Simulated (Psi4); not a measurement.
**C2HClN+ (SMILES Cl[c+]1cn1) at 6 levels**

Aim: a comparison of 6 runs (U-mPW1PW91/6-31G, TPSS-D3(0)/DZ, M05/DZP, MP2/def2-TZVP) of C2HClN+. 

The calculation is run with Psi4 1.11.

## 1. The molecule

The species is C2HClN+ (5 atoms), typed as a singlet with charge +1. SMILES: `Cl[c+]1cn1`. Geometry: relaxed at GFN2-xTB.

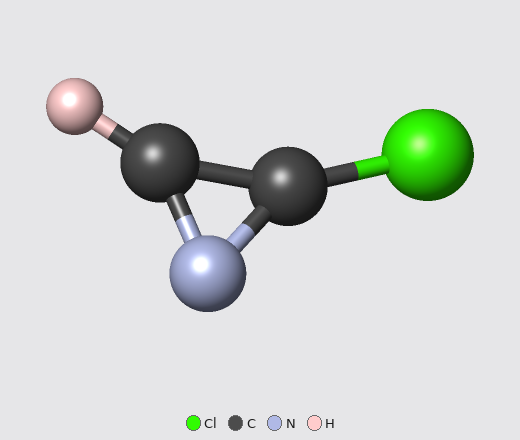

The structure, seen from a chosen angle (chlorine green, carbon dark grey, nitrogen light blue, hydrogen pink).

## 2. The energy at U-mPW1PW91/6-31G (Cholesky decomposition, ddPCM toluene) (run 1)

c2hcln.xyz

```xyz
5
C2HClN
Cl    -1.928760    -0.928650    -0.297870
C     -0.584980    -0.101230    -0.145870
C      0.747360     0.109270     0.192330
N      0.053460     1.097700    -0.321610
H      1.712910    -0.177090     0.573020
```

c2hcln_ase.py

```python
import numpy as np
from ase.calculators.psi4 import Psi4
from ase.io import read

atoms = read('c2hcln.xyz')
calc = Psi4(atoms=atoms, method='mpw1pw91', basis='6-31G', memory='1600MB', num_threads=1, charge=1, multiplicity=1, label='c2hcln', reference='uks')
calc.psi4.set_options({'scf_type': 'cd', 'ddx': True, 'ddx_model': 'pcm', 'ddx_solvent': 'toluene', 'ddx_radii_set': 'uff'})
atoms.calc = calc

print(f'energy: {atoms.get_potential_energy():.6f} eV')
```

Launch:

```
$ python c2hcln_ase.py
```

c2hcln.dat:

```text
PCM or DDX continuum solvation does not make use of molecular symmetry: further calculations in C1 point group.

   => Loading Basis Set <=

    Name: 6-31G
    Role: ORBITAL
    Keyword: BASIS

         ---------------------------------------------------------
                                   SCF
                              UKS Reference
                        1 Threads,   1525 MiB Core
         ---------------------------------------------------------

  ==> Geometry <==

    Molecular point group: c1
    Full point group: C1

    Geometry (in Angstrom), charge = 1, multiplicity = 1:

[... 187 lines left out ...]
   @UKS iter SAD:  -591.64832527801093   -5.91648e+02   0.00000e+00
[... 4 lines left out ...]
   @UKS iter   5:  -591.25415495037305   -1.03605e-04   7.63406e-05 DIIS
[... 4 lines left out ...]
  Energy and wave function converged.
[... 12 lines left out ...]
   @S   Observed:                0.000000000E+00
[... 51 lines left out ...]
    Two-Electron Energy =                 372.3024047298343362
[... 4 lines left out ...]
    Total Energy =                       -591.2541617482041829
[... 10 lines left out ...]
Computation Completed

Properties will be evaluated at   0.000000,   0.000000,   0.000000 [a0]

Properties computed using the SCF density matrix

 Multipole Moments:

 ------------------------------------------------------------------------------------
     Multipole            Electronic (a.u.)      Nuclear  (a.u.)        Total (a.u.)
 ------------------------------------------------------------------------------------

 L = 1.  Multiply by 2.5417464519 to convert [e a0] to [Debye]
 Dipole X            :         -2.0024225            3.3875947            1.3851721
 Dipole Y            :         -1.0402151            0.6853563           -0.3548588
 Dipole Z            :         -0.2864331            0.8143678            0.5279347
 Magnitude           :                                                    1.5242512

 ------------------------------------------------------------------------------------

	total time  =         10 seconds =       0.17 minutes
```

The script printed:

```text
energy: -16088.845234 eV
```

Run time: 12 s. Hardware: 1 thread of Intel Xeon Platinum 8259CL at 2.50GHz (Skylake/Cascade Lake), shared host; peak memory 0.35 GiB.

## 3. A single-point energy at TPSS-D3(0)/DZ (run 2)

calc.py

```python
import psi4

psi4.set_memory(1600000000)
psi4.set_num_threads(1)
psi4.core.set_output_file('psi4.out', False)

m = psi4.geometry("""
1 1
Cl    -3.64482816    -1.75489417    -0.56289272
C     -1.10545199    -0.19129698    -0.27565435
C      1.41230572     0.20649037     0.36345103
N      0.10102476     2.07435237    -0.60775482
H      3.23693078    -0.33465160     1.08285086
units bohr
no_reorient
no_com
""")

psi4.set_options({
    'reference': 'rks',
    'scf_type': 'direct',
    'puream': True,
})

e_tot, wfn = psi4.energy('tpss-d3/DZ', return_wfn=True)
print(f'tpss-d3/DZ energy: {e_tot:.10f} Eh')
```

Launch:

```
$ python calc.py
```

psi4.out:

```text
=> Loading Basis Set <=

    Name: DZ
    Role: ORBITAL
    Keyword: BASIS

   => TPSS-D3: Empirical Dispersion <=

        s6 =       1.000000
        s8 =       1.105000
       sr6 =       1.166000
    alpha6 =      14.000000
       sr8 =       1.000000

         ---------------------------------------------------------
                                   SCF
                              RKS Reference
                        1 Threads,   1525 MiB Core
         ---------------------------------------------------------

  ==> Geometry <==

    Molecular point group: c1
    Full point group: C1

    Geometry (in Bohr), charge = 1, multiplicity = 1:

[... 86 lines left out ...]
    Weights Tolerance      =       1.00E-15
[... 60 lines left out ...]
   @DF-RKS iter   2:  -590.81107777109014    3.34551e-01   1.77405e-02 ADIIS/DIIS
[... 3 lines left out ...]
   @DF-RKS iter   6:  -591.27590903437635   -6.63245e-05   1.07936e-04 ADIIS/DIIS
[... 4 lines left out ...]
  DF guess converged.
[... 40 lines left out ...]
    Final Occupation by Irrep:
[... 11 lines left out ...]
    Two-Electron Energy =                 383.2278640952846445
[... 3 lines left out ...]
    Total Energy =                       -591.2758705344220971
[... 1 line left out ...]
Computation Completed

Properties will be evaluated at   0.000000,   0.000000,   0.000000 [a0]

Properties computed using the SCF density matrix

 Multipole Moments:

 ------------------------------------------------------------------------------------
     Multipole            Electronic (a.u.)      Nuclear  (a.u.)        Total (a.u.)
 ------------------------------------------------------------------------------------

 L = 1.  Multiply by 2.5417464519 to convert [e a0] to [Debye]
 Dipole X            :         55.8615003          -56.1768522           -0.3153520
 Dipole Y            :         14.8139567          -15.5562256           -0.7422688
 Dipole Z            :         12.3467728          -12.2138290            0.1329437
 Magnitude           :                                                    0.8173640

 ------------------------------------------------------------------------------------

	total time  =         12 seconds =       0.20 minutes
```

Standard output:

```text
tpss-d3/DZ energy: -591.2758705344 Eh
```

It took 14 s on 1 thread of Intel Xeon Platinum 8259CL at 2.50GHz (Skylake/Cascade Lake), shared host; peak memory 0.52 GiB.

Runs 3 to 5 aren't shown in full; the table further down has their settings and results.

## 4. A single-point energy at MP2/def2-TZVP (run 6)

c2hcln.xyz is that of step 2.

run.py

```python
import numpy as np
from ase.calculators.psi4 import Psi4
from ase.io import read

mol = read('c2hcln.xyz')
calc = Psi4(atoms=mol, method='mp2', basis='def2-TZVP', memory='1600MB', num_threads=1, charge=1, multiplicity=1, label='calc')
calc.psi4.set_options({'puream': True, 'e_convergence': 1e-09, 'd_convergence': 1e-08, 'scf_type': 'pk', 'num_frozen_docc': 8, 'mp2_type': 'conv'})
mol.calc = calc

print(f'energy: {mol.get_potential_energy():.6f} eV')
```

Launch:

```
$ python run.py
```

calc.dat:

```text
=> Loading Basis Set <=

    Name: DEF2-TZVP
    Role: ORBITAL
    Keyword: BASIS

         ---------------------------------------------------------
                                   SCF
                              RHF Reference
                        1 Threads,   1525 MiB Core
         ---------------------------------------------------------

  ==> Geometry <==

    Molecular point group: c1
    Full point group: C1

    Geometry (in Angstrom), charge = 1, multiplicity = 1:

[... 90 lines left out ...]
   @RHF iter   3:  -589.93552028275917   -2.08125e-02   3.14846e-04 DIIS/ADIIS
[... 5 lines left out ...]
   @RHF iter   9:  -589.93729652771856   -9.33985e-08   4.96616e-07 DIIS
[... 29 lines left out ...]
    Final Occupation by Irrep:
[... 27 lines left out ...]
 Dipole X            :         -2.0247367            3.3875947            1.3628579
[... 74 lines left out ...]
  E_CONVERGENCE                 => 1e-09           !
[... 69 lines left out ...]
  R_CONVERGENCE                 => (empty)
[... 57 lines left out ...]
	MP2 Total Energy (a.u.)            :  -590.57891082733329
[... 2 lines left out ...]
	total time  =         11 seconds =       0.18 minutes
```

Standard output:

```text
energy: -16070.470720 eV
```

It took 32 s on 1 thread of Intel Xeon Platinum 8259CL at 2.50GHz (Skylake/Cascade Lake), shared host; peak memory 0.99 GiB.

## 5. All runs side by side

| run | level | radii | integrals | integral approximation | energy (Eh) | HOMO energy (eV) | LUMO energy (eV) | HOMO–LUMO gap (eV) | wall time |
| --- | --- | --- | --- | --- | --- | --- | --- | --- | --- |
| 1 | U-mPW1PW91/6-31G (Cholesky decomposition, ddPCM toluene) | UFF | cd | Cholesky | -591.254162 | -12.67 | -6.31 | 6.36 | 12 s |
| 2 | TPSS-D3(0)/DZ | – | direct | none | -591.275871 | -14.08 | -10.23 | 3.84 | 14 s |
| 3 | TPSS-D3(0)/DZ (Cartesian functions) | – | direct | none | -591.275871 | -14.08 | -10.23 | 3.84 | 14 s |
| 4 | M05/DZP (density fitting, Cartesian functions) | – | mem_df | program's default | -591.273047 | -15.22 | -8.75 | 6.47 | 10 s |
| 5 | M05/DZP (sfX2C, density fitting, Cartesian functions) | – | mem_df | program's default | -592.654228 | -15.21 | -8.74 | 6.47 | 11 s |
| 6 | MP2/def2-TZVP | – | pk | none | -590.578911 | -18.73 | -4.23 | 14.50 | 32 s |

## 6. Summary of results

| quantity | value |
| --- | --- |
| run 6: total energy | -590.57891 Eh |
| run 6: HOMO energy (Hartree–Fock orbitals) | -18.73 eV |
| run 6: LUMO energy (Hartree–Fock orbitals) | -4.23 eV |
| run 6: HOMO–LUMO gap (Hartree–Fock orbitals) | 14.50 eV |
| run 6: correlation energy (8 core orbitals frozen) | -641.6 mEh |

Among the runs that give it from their own density at one geometry, the HOMO–LUMO gap runs from 3.84 eV (TPSS-D3(0)/DZ) to 6.47 eV (M05/DZP). Basis or surroundings differ between these two runs. Totals of different functionals can't be ranked against each other. All runs together took 94 s, the longest 32 s.
